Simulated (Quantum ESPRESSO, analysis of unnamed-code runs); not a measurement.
# N_C in C (Fd-3m): configuration coordinates (+1/0) (Quantum ESPRESSO), part 2 of 2

How strongly does a change of charge (+1/0) at N_C couple to the lattice of C (Fd-3m)? Model: a cell of 64 host atoms with 1 C taken out and 1 N put in.

Quantum ESPRESSO 7.5; Quantum ESPRESSO plane-wave DFT, LDA, GBRV 1.5 LDA potentials; two charge states of a defect supercell and the line between their minima.

So far: Set-up; Relaxation at charge +1.

**3. Relaxation at charge 0**

Level of this step: Quantum ESPRESSO plane-wave DFT, LDA, GBRV 1.5 LDA potentials; relaxation of all atoms of a defect supercell at fixed charge in a uniform background (Quantum ESPRESSO).

The state with one electron more starts from the ideal cell with other random displacements.

File pw.in:

```
&CONTROL
  calculation = 'relax'
  prefix = 'pwscf'
  outdir = './tmp'
  pseudo_dir = './pseudo'
  tprnfor = .true.
  disk_io = 'low'
  nstep = 90
  forc_conv_thr = 0.00047
  etot_conv_thr = 0.0001
/
&SYSTEM
  ibrav = 0
  nat = 64
  ntyp = 2
  ecutwfc = 45
  ecutrho = 360
  nbnd = 137
  occupations = 'smearing'
  smearing = 'fd'
  degauss = 0.00073499
  nspin = 2
  starting_magnetization(1) = 0.125
  starting_magnetization(2) = 0.1
  tot_magnetization = 1
  nosym = .true.
/
&ELECTRONS
  conv_thr = 6d-08
  electron_maxstep = 100
  mixing_beta = 0.3
/
&IONS
  ion_dynamics = 'bfgs'
/
ATOMIC_SPECIES
C     12.0110 c_lda_v1.2.uspp.F.UPF
N     14.0070 n_lda_v1.2.uspp.F.UPF
CELL_PARAMETERS angstrom
   7.0641525173    0.0000000000    0.0000000000
   0.0000000000    7.0641525173    0.0000000000
   0.0000000000    0.0000000000    7.0641525173
ATOMIC_POSITIONS crystal
C      0.0020521509   -0.0002987798    0.0011506345
C      0.0016593138    0.2517649345    0.2519564629
[... 13 atom lines left out ...]
C      0.3748099815    0.3749702093    0.6219213636
[... 6 atom lines left out ...]
C      0.3751019214    0.6248864794    0.3750815390
[... 4 atom lines left out ...]
C      0.2531010233    0.7490156276    0.5016386704
[... 9 atom lines left out ...]
C      0.6237697207    0.3736516461    0.3784031790
[... 18 atom lines left out ...]
N      0.5010691747    0.5039726119    0.5012569922
[... 3 atom lines left out ...]
C      0.6242114797    0.6235587691    0.6263522657
[... 2 atom lines left out ...]
C      0.8725548677    0.8752470684    0.6225561537
K_POINTS gamma
```

Started as:

```sh
$ OMP_NUM_THREADS=1 mpirun -n 4 pw.x -in pw.in > pw.out
```

The program printed:

```text
[shortened: banners, details of potentials and solvers, and blank lines are left out]
[banner, memory and clock lines left out]
     gamma-point specific algorithms are used
     bravais-lattice index     =            0
     lattice parameter (alat)  =      13.3493  a.u.
     unit-cell volume          =    2378.9034 (a.u.)^3
     number of atoms/cell      =           64
     number of atomic types    =            2
     number of electrons       =       257.00 (up: 129.00, down: 128.00)
     number of Kohn-Sham states=          137
     kinetic-energy cutoff     =      45.0000  Ry
     charge density cutoff     =     360.0000  Ry
     scf convergence threshold =      6.0E-08
     mixing beta               =       0.3000
     number of iterations used =            8  plain     mixing
     energy convergence thresh.=      1.0E-04
     force convergence thresh. =      4.7E-04
     Exchange-correlation= SLA  PZ   NOGX NOGC
                           (   1   1   0   0   0   0   0)
     nstep                     =           90
     crystal axes: (cart. coord. in units of alat)
               a(1) = (   1.000000   0.000000   0.000000 )
               a(2) = (   0.000000   1.000000   0.000000 )
               a(3) = (   0.000000   0.000000   1.000000 )
     PseudoPot. # 1 for C  read from file:
     c_lda_v1.2.uspp.F.UPF
     Pseudo is Ultrasoft + core correction, Zval =  4.0
     PseudoPot. # 2 for N  read from file:
     n_lda_v1.2.uspp.F.UPF
     Pseudo is Ultrasoft + core correction, Zval =  5.0
     atomic species   valence    mass     pseudopotential
     C                 4.00    12.01100     C ( 1.00)
[...]
number of bfgs steps    =   6
     energy             old  =    -745.7542538719 Ry
     energy             new  =    -745.7542866841 Ry
     CASE: energy            _new < energy            _old
     new trust radius        =       0.0016286677 bohr
[...]
ATOMIC_POSITIONS (crystal)
C                0.0000357625       -0.0002680595       -0.0001067519
[...]
Self-consistent Calculation
     iteration #  1     ecut=    45.00 Ry     beta= 0.30
     total energy              =    -745.75429614 Ry
     estimated scf accuracy    <       0.00000371 Ry
     total magnetization       =     1.00 Bohr mag/cell
[...]
iteration #  6     ecut=    45.00 Ry     beta= 0.30
[...]
k = 0.0000 0.0000 0.0000 (  6075 PWs)   bands (ev):
    -8.3255  -6.7421  -5.7819  -5.7804  -5.7795  -5.6838  -5.6835  -4.4505
[...]
k = 0.0000 0.0000 0.0000 (  6075 PWs)   bands (ev):
    -8.2731  -6.6604  -5.7520  -5.7518  -5.7514  -5.6690  -5.6686  -4.4086
[...]
the spin up/dw Fermi energies are    17.4647   15.1493 ev
!    total energy              =    -745.75429582 Ry
     estimated scf accuracy    <          5.8E-10 Ry
[...]
total magnetization       =     1.00 Bohr mag/cell
     absolute magnetization    =     1.05 Bohr mag/cell
     convergence has been achieved in   6 iterations
     Forces acting on atoms (cartesian axes, Ry/au):
     atom    1 type  1   force =     0.00000302    0.00007452    0.00000748
[...]
Total force =     0.001517     Total SCF correction =     0.000023
[...]
bfgs converged in   8 scf cycles and   7 bfgs steps
[...]
End of BFGS Geometry Optimization
     Final energy             =    -745.7542958171 Ry
[...]
ATOMIC_POSITIONS (crystal)
C                0.0000357625       -0.0002680595       -0.0001067519
```

The steps of the relaxation:

```tsv
step	energy less that of the first step (eV)
0	0.0000
1	-1.0324
2	-1.1796
3	-1.1950
4	-1.2006
5	-1.2021
6	-1.2025
7	-1.2026
```

The atoms that moved most (Å):

```tsv
atom	dx	dy	dz	length
C38	0.040	-0.023	-0.055	0.072
C16	-0.025	-0.025	0.048	0.060
C20	0.030	0.047	0.008	0.056
C61	0.027	0.033	0.014	0.045
C23	-0.027	0.026	-0.025	0.045
C5	-0.028	-0.024	0.016	0.040
C46	0.014	-0.008	-0.037	0.040
C15	-0.032	0.019	-0.014	0.040
```

Levels next to the filling edge at the end (bands from 1, the run's own zero):

```tsv
spin	band	energy (eV)	filled by count
up	125	10.812	yes
up	126	13.586	yes
up	127	13.586	yes
up	128	13.589	yes
up	129	17.035	yes
up	130	17.874	no
up	131	17.918	no
up	132	17.933	no
up	133	18.173	no
up	134	18.173	no
down	124	10.825	yes
down	125	10.826	yes
down	126	13.605	yes
down	127	13.606	yes
down	128	13.609	yes
down	129	17.170	no
down	130	17.933	no
down	131	17.971	no
down	132	17.984	no
down	133	18.193	no
```

First to last step the energy falls by 1.203 eV; the largest move, 0.07 Å, is that of C38.

**4. Single points along the line**

The straight line between the two minima reduces the change of structure to one coordinate; points past both ends test how harmonic the wells are.

R(λ) = R₀ + λ (R₁ − R₀), centre of mass held: λ = 0 is the minimum of charge 0, λ = 1 that of charge +1. One of the runs, charge +1 at λ = 0:

File pw.in:

```
&CONTROL
  calculation = 'scf'
  prefix = 'pwscf'
  outdir = './tmp'
  pseudo_dir = './pseudo'
  tprnfor = .true.
  disk_io = 'low'
/
&SYSTEM
  ibrav = 0
  nat = 64
  ntyp = 2
  ecutwfc = 45
  ecutrho = 360
  nbnd = 136
  occupations = 'smearing'
  smearing = 'fd'
  degauss = 0.00073499
  tot_charge = 1
  nosym = .true.
/
&ELECTRONS
  conv_thr = 6d-08
  electron_maxstep = 100
  mixing_beta = 0.5
  startingpot = 'file'
  startingwfc = 'file'
/
ATOMIC_SPECIES
C     12.0110 c_lda_v1.2.uspp.F.UPF
N     14.0070 n_lda_v1.2.uspp.F.UPF
CELL_PARAMETERS angstrom
   7.0641525173    0.0000000000    0.0000000000
   0.0000000000    7.0641525173    0.0000000000
   0.0000000000    0.0000000000    7.0641525173
ATOMIC_POSITIONS crystal
C      0.0000357625   -0.0002680595   -0.0001067519
C      0.0000969659    0.2497723237    0.2499104370
[... 13 atom lines left out ...]
C      0.3713357285    0.3714603612    0.6287632167
[... 6 atom lines left out ...]
C      0.3713180899    0.6286245640    0.3715979857
[... 14 atom lines left out ...]
C      0.6294837014    0.3704655130    0.3706495903
[... 18 atom lines left out ...]
N      0.4997485470    0.5002605689    0.5004457228
[... 2 atom lines left out ...]
C      0.7493222373    0.7491075809    0.4994387754
C      0.6281036742    0.6282138855    0.6283946264
[... 2 atom lines left out ...]
C      0.8749921648    0.8747376403    0.6251207033
K_POINTS gamma
```

The program printed:

```text
[shortened: banners, details of potentials and solvers, and blank lines are left out]
[banner, memory and clock lines left out]
     gamma-point specific algorithms are used
     bravais-lattice index     =            0
     lattice parameter (alat)  =      13.3493  a.u.
     unit-cell volume          =    2378.9034 (a.u.)^3
     number of atoms/cell      =           64
     number of atomic types    =            2
     number of electrons       =       256.00
     number of Kohn-Sham states=          136
     kinetic-energy cutoff     =      45.0000  Ry
     charge density cutoff     =     360.0000  Ry
     scf convergence threshold =      6.0E-08
     mixing beta               =       0.5000
     number of iterations used =            8  plain     mixing
     Exchange-correlation= SLA  PZ   NOGX NOGC
                           (   1   1   0   0   0   0   0)
     crystal axes: (cart. coord. in units of alat)
               a(1) = (   1.000000   0.000000   0.000000 )
[...]
The initial density is read from file :
     ./tmp/pwscf.save/charge-density
     Self-consistent Calculation
     iteration #  1     ecut=    45.00 Ry     beta= 0.50
     total energy              =    -746.91073608 Ry
     estimated scf accuracy    <       0.29577098 Ry
     iteration #  2     ecut=    45.00 Ry     beta= 0.50
[...]
total energy              =    -747.00232749 Ry
     estimated scf accuracy    <       0.00000052 Ry
     iteration #  8     ecut=    45.00 Ry     beta= 0.50
[...]
k = 0.0000 0.0000 0.0000 (  6075 PWs)   bands (ev):
    -8.4483  -6.8885  -5.7838  -5.7764  -5.7739  -5.6281  -5.6278  -4.4406
[...]
the Fermi energy is    15.1575 ev
!    total energy              =    -747.00232767 Ry
     estimated scf accuracy    <       0.00000005 Ry
[...]
convergence has been achieved in   8 iterations
     Forces acting on atoms (cartesian axes, Ry/au):
     atom    1 type  1   force =     0.00002542    0.00003125   -0.00003494
[...]
Total force =     0.136096     Total SCF correction =     0.000373
```

Energies over each state's relaxed minimum (eV):

```tsv
λ	Q (amu½ Å)	charge +1	charge 0
-0.4	-0.115	0.2670	0.0199
0	0.000	0.1379	0.0000
0.5	0.144	0.0349	0.0309
1	0.289	0.0000	0.1258
1.4	0.404	0.0233	0.2494
```

**5. Configuration-coordinate diagram**

Each curve is fitted by a parabola E = ½ Ω² Q² through its minimum; S = relaxation energy / ħΩ.

ΔQ = 0.289 amu½ Å, ΔR = 0.083 Å, modal mass 12.0 amu.

```tsv
state	ħΩ (meV)	relaxation energy (eV)	S	largest miss (meV)
charge +1	117.1	0.138	1.18	1.4
charge 0	112.9	0.126	1.11	1.1
```

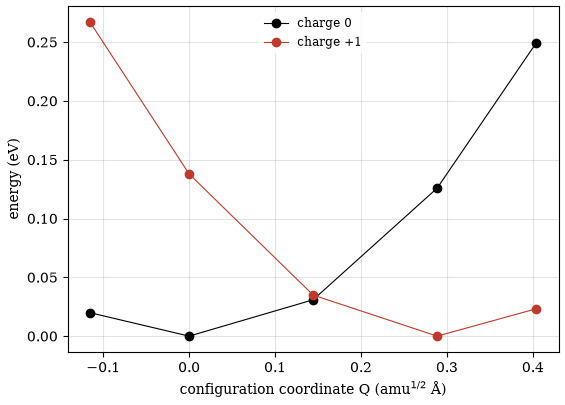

The computed points of both states, each from its own minimum.

**6. Outcome**

| Item | Value |
| --- | --- |
| ΔQ | 0.29 amu½ Å |
| relaxation energy of charge plus 1 | 0.14 eV |
| relaxation energy of charge 0 | 0.13 eV |
| Huang–Rhys factor of charge 0 | 1.1 |

In words: The change of charge moves the atoms by ΔQ = 0.29 amu½ Å, and the cell's lattice takes up 0.14 eV (charge +1) and 0.13 eV (charge 0). From the minimum of charge 0 to that of charge +1 the largest moves are 0.03 to 0.05 Å, by 4 C atoms, 1.6 Å from the defect's centre. These are differences at fixed charge from uncorrected cell energies; ions beyond the cell can't answer, so in an ionic host they are too small. No level is placed here, since that needs the host's edges and a correction. Limits: one start from small random displacements, which can miss a deeper distorted minimum; one cell of 64 atoms at the zone centre, images 7.1 Å apart; that one point can miss the host's band edges, so a level near an edge may be bound by the sampling alone; LDA makes the gap too small and tends to spread out bound carriers.

[Logs are printed without paths, hosts, clocks, repeated set-up lines and the standing remarks that a program may print on its own settings, such as how far it seeks lower states.]

[Hosts, paths, dates, database ids (printed as entryN), source tags and the programs' standing remarks are cut or masked in the printed files.]
